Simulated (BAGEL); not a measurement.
# C2H4BCl (SMILES C=CBCl) at HF/STO-3G (density fitting with qzvpp-jkfit)

Aim: the vertical electron affinity of C2H4BCl at HF/STO-3G (density fitting with qzvpp-jkfit), from 2 runs. 

The results are computed with BAGEL 1.2.2.

5 further runs of the same task are left out: 4 that didn't finish, 1 set aside as unsound or not needed. Runs told in other sessions of the task aren't counted.

**1. Starting point**

C2H4BCl has 8 atoms, charge 0, and is taken as a singlet. SMILES: `C=CBCl`. The coordinates come from a PBE0-D4/def2-TZVP relaxation. This is one conformer, not always the lowest.

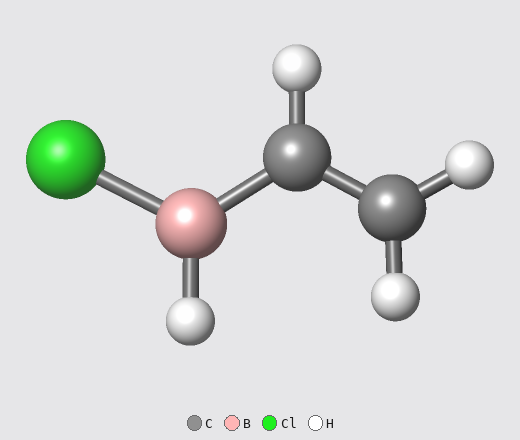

Viewed from a chosen angle; carbon grey, boron pink, chlorine green, hydrogen white.

**2. The energy at HF/STO-3G (density fitting with qzvpp-jkfit)**

Input file calc.json:

```json
{ "bagel" : [

{
  "title" : "molecule",
  "basis" : "sto-3g",
  "df_basis" : "qzvpp-jkfit",
  "angstrom" : true,
  "geometry" : [
    { "atom" : "C", "xyz" : [       0.357400,       1.219900,      -0.260000 ] },
    { "atom" : "C", "xyz" : [       0.353800,       0.057700,       0.401100 ] },
    { "atom" : "B", "xyz" : [      -0.528600,      -1.094400,      -0.086400 ] },
    { "atom" : "Cl", "xyz" : [      -0.555100,      -2.627600,       0.756600 ] },
    { "atom" : "H", "xyz" : [      -0.259700,       1.360400,      -1.142800 ] },
    { "atom" : "H", "xyz" : [       0.965100,       2.067000,       0.044900 ] },
    { "atom" : "H", "xyz" : [       0.984000,      -0.048700,       1.281300 ] },
    { "atom" : "H", "xyz" : [      -1.225000,      -0.991500,      -1.050400 ] }
  ]
},

{ "title" : "hf" },

{ "title" : "print", "file" : "orbitals.molden", "orbitals" : true }

]}
```

The run is started by

```bash
$ BAGEL_NUM_THREADS=1 BAGEL calc.json > calc.out
```

The program printed:

```text
* using 1 threads per process

  ===============================================================
  ===============================================================

  *** Geometry ***

  { "atom" : "C", "xyz" : [      0.675388,      2.305277,     -0.491329 ] },
  { "atom" : "C", "xyz" : [      0.668585,      0.109037,      0.757969 ] },
  { "atom" : "B", "xyz" : [     -0.998909,     -2.068116,     -0.163272 ] },
  { "atom" : "Cl", "xyz" : [     -1.048987,     -4.965444,      1.429767 ] },
  { "atom" : "H", "xyz" : [     -0.490762,      2.570783,     -2.159579 ] },
  { "atom" : "H", "xyz" : [      1.823775,      3.906064,      0.084849 ] },
  { "atom" : "H", "xyz" : [      1.859491,     -0.092030,      2.421306 ] },
  { "atom" : "H", "xyz" : [     -2.314915,     -1.873663,     -1.984968 ] },

  Number of auxiliary basis functions:      425

  Since a DF basis is specified, we compute 2- and 3-index integrals:
    o Being stored without compression. Storage requirement is 0.003 GB

  Number of basis functions:       28
  Number of electrons      :       38

    * METHOD: MOLECULE                             0.13

  *** RHF ***

  === Nuclear Repulsion ===
   121.1872739202

      * DIIS with orbital gradients will be used.

  === RHF iteration (sto-3g) ===
      0       -556.03258491          0.01168554           0.02
      1       -556.08501660          0.00260018           0.02
      2       -556.08760934          0.00069666           0.02
      3       -556.08782319          0.00009374           0.02
      4       -556.08782679          0.00003557           0.01
      5       -556.08782745          0.00001003           0.02
      6       -556.08782748          0.00000308           0.02
      7       -556.08782748          0.00000069           0.02
      8       -556.08782749          0.00000019           0.02
      9       -556.08782749          0.00000005           0.02
     10       -556.08782749          0.00000001           0.02
    * SCF iteration converged.

    * Permanent dipole moment:
           (   -0.187918,    -1.021050,     0.340280) a.u.

    * METHOD: HF                                   0.25

    * METHOD: PRINT                                0.00

  ===============================================================
```

Wall time 0.52 s (1 thread of Arm Neoverse V1, shared host); peak memory 0.082 GiB.

**3. The doublet anion**

Input file job.json:

```json
{ "bagel" : [

{
  "title" : "molecule",
  "basis" : "sto-3g",
  "df_basis" : "qzvpp-jkfit",
  "angstrom" : true,
  "geometry" : [
    { "atom" : "C", "xyz" : [    0.357400,    1.219900,   -0.260000 ] },
    { "atom" : "C", "xyz" : [    0.353800,    0.057700,    0.401100 ] },
    { "atom" : "B", "xyz" : [   -0.528600,   -1.094400,   -0.086400 ] },
    { "atom" : "Cl", "xyz" : [   -0.555100,   -2.627600,    0.756600 ] },
    { "atom" : "H", "xyz" : [   -0.259700,    1.360400,   -1.142800 ] },
    { "atom" : "H", "xyz" : [    0.965100,    2.067000,    0.044900 ] },
    { "atom" : "H", "xyz" : [    0.984000,   -0.048700,    1.281300 ] },
    { "atom" : "H", "xyz" : [   -1.225000,   -0.991500,   -1.050400 ] }
  ]
},
{
  "title" : "uhf",
  "charge" : -1,
  "nopen" : 1
},
{
  "title" : "print",
  "file" : "orbitals.molden",
  "orbitals" : true
}

]}
```

The run is started by

```bash
$ BAGEL_NUM_THREADS=1 BAGEL job.json > job.out
```

The program printed:

```text
* using 1 threads per process

  ===============================================================
  ===============================================================

  *** Geometry ***

  { "atom" : "C", "xyz" : [      0.675388,      2.305277,     -0.491329 ] },
  { "atom" : "C", "xyz" : [      0.668585,      0.109037,      0.757969 ] },
  { "atom" : "B", "xyz" : [     -0.998909,     -2.068116,     -0.163272 ] },
  { "atom" : "Cl", "xyz" : [     -1.048987,     -4.965444,      1.429767 ] },
  { "atom" : "H", "xyz" : [     -0.490762,      2.570783,     -2.159579 ] },
  { "atom" : "H", "xyz" : [      1.823775,      3.906064,      0.084849 ] },
  { "atom" : "H", "xyz" : [      1.859491,     -0.092030,      2.421306 ] },
  { "atom" : "H", "xyz" : [     -2.314915,     -1.873663,     -1.984968 ] },

  Number of auxiliary basis functions:      425

  Since a DF basis is specified, we compute 2- and 3-index integrals:
    o Being stored without compression. Storage requirement is 0.003 GB

  Number of basis functions:       28
  Number of electrons      :       38

    * METHOD: MOLECULE                             0.13

  *** Open-shell HF ***

  === Nuclear Repulsion ===
   121.1872739202

      * DIIS with orbital gradients will be used.

  === UHF iteration (sto-3g) ===
      0       -555.89852334          0.02097204           0.03
      1       -555.94421523          0.00598451           0.03
      2       -555.95237572          0.00215702           0.03
      3       -555.95583372          0.00148167           0.03
      4       -555.95860829          0.00110642           0.03
      5       -555.96172333          0.00033670           0.03
      6       -555.96177177          0.00017520           0.03
      7       -555.96178268          0.00008168           0.03
      8       -555.96178860          0.00003411           0.03
      9       -555.96178938          0.00001030           0.03
     10       -555.96178980          0.00000748           0.03
     11       -555.96179013          0.00000257           0.03
     12       -555.96179015          0.00000059           0.03
     13       -555.96179015          0.00000013           0.03
     14       -555.96179015          0.00000005           0.03
     15       -555.96179015          0.00000002           0.03
     16       -555.96179015          0.00000001           0.03
    * SCF iteration converged.

    * S^2 (UHF) is 0.9523

    * Permanent dipole moment:
           (   -0.278025,    -0.159639,    -0.269938) a.u.

    * METHOD: UHF                                  0.63

    * METHOD: PRINT                                0.00

  ===============================================================
```

Run time: 0.91 s. Hardware: 1 thread of Arm Neoverse V1, shared host; peak memory 0.082 GiB.

**4. What came out**

At HF/STO-3G (density fitting with qzvpp-jkfit):

| quantity | value |
| --- | --- |
| singlet C2H4BCl: total energy | -556.08783 Eh |
| singlet C2H4BCl: dipole moment | 2.78 D |
| singlet C2H4BCl: HOMO energy | -9.47 eV |
| singlet C2H4BCl: LUMO energy | 4.76 eV |
| singlet C2H4BCl: HOMO–LUMO gap | 14.22 eV |
| doublet anion: total energy | -555.96179 Eh |
| doublet anion: ⟨S²⟩ | 0.952 |
| vertical electron affinity (to the doublet anion) | -3.430 eV |

In words: The anion lies 3.43 eV (331 kJ/mol) above the neutral: the electron isn't bound at this level, and such a value depends on the basis. Without diffuse functions anions come out too high. Hartree–Fock misses the correlation that binds many anions. In a minimal basis such a difference can be off by several eV, whatever the method. ⟨S²⟩ (doublet anion) is 0.95 where a pure doublet has 0.75: the reference is spin-contaminated.
